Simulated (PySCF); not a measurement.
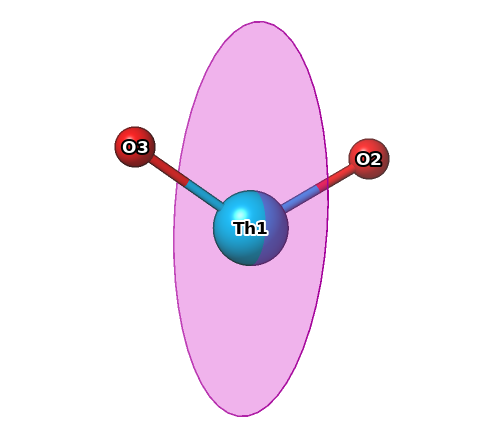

A disc through the centre of mass is drawn in. Atoms fade into the background with distance from the viewer. Charge 0, singlet. The computed structure is the end point of a B3LYP/RSC97/def2-TZVP with core potentials optimisation.

Q: Is the plane of the disc a mirror plane of the structure?

A: Yes. The reflection leaves Th1 in place and moves O2 ↔ O3. The point group is C2v.

The search tried a few shapes and spins; others may lie lower.

Timing: the run behind this (3 atoms in its input) needed 48 s of wall time on 4 threads of Arm Neoverse V2. The host was shared with other jobs, which can slow a run.
